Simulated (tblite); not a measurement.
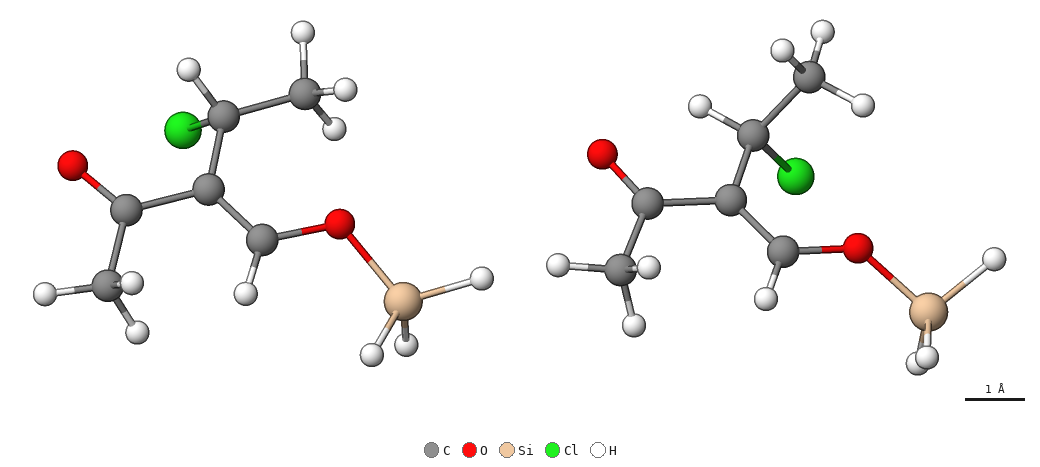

Two geometries of C₆H₁₁ClO₂Si, drawn at one scale. One is the start of a relaxation, the other its converged end. The picture is a ball-and-stick view, seen at a tilt.

Level of theory: GFN2-xTB geometry optimisation, gas phase (tblite). 

Question: Which one is relaxed?

Answer: The right one is the relaxed one. The Cl atom moves most after the best rigid fit: 1.80 Å. Largest moves by element: Cl 1.80 Å, H 1.66 Å, C 0.63 Å, Si 0.47 Å, O 0.46 Å. Some distances before and after: O–Si 1.734 → 1.638 Å, C–C 1.455 → 1.505 Å, C–O 1.262 → 1.213 Å, C–O 1.374 → 1.324 Å. Bond angles that change, for instance: C–O–Si 116.4° → 134.1°, O–Si–H 114.0° → 99.1°, C–C–H 119.8° → 109.1°. Groups turn about C–C by about 60°. The energy falls by 88.3 kJ/mol in 159 geometry steps.

Run time: the GFN2-xTB geometry optimisation behind this (21 atoms in its input) took 6.4 s of wall time on one thread of Intel Xeon at 2.5 GHz, with a peak memory of 0.18 GiB. The host was shared with other jobs, which can slow a run.
